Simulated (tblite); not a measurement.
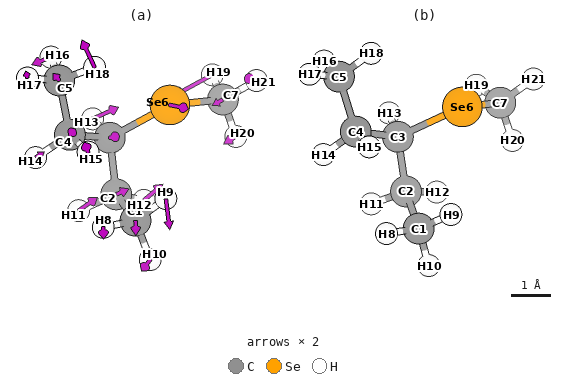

The structure of C₆H₁₄Se before (left) and after (right) a relaxation, at one scale. The purple arrows give the displacements, magnified 2 times.

A ball-and-stick model, seen at a tilt.

The calculation used GFN2-xTB geometry optimisation, gas phase (tblite). 

**What changed between the two?**

H19 moves most after the best rigid fit: 0.58 Å. Largest moves by element: H 0.58 Å, Se 0.41 Å, C 0.26 Å. Near-neighbour distances that change, for instance: C3–Se6 1.902 → 2.002 Å, C4–H15 1.139 → 1.093 Å, C1–H10 1.126 → 1.087 Å, C1–H8 1.117 → 1.087 Å. Among the angles between lasting bonds that change: C3–Se6–C7 113.8° → 98.2°, Se6–C3–H13 113.3° → 104.2°, C2–C3–C4 105.7° → 113.3°. The energy falls by 66.4 kJ/mol in 93 geometry steps.

Time and hardware: the GFN2-xTB geometry optimisation behind this (21 atoms in its input) took 1.1 s of wall time on one thread of Arm Neoverse N1, with a peak memory of 0.18 GiB. The host was shared, so the time is rough.
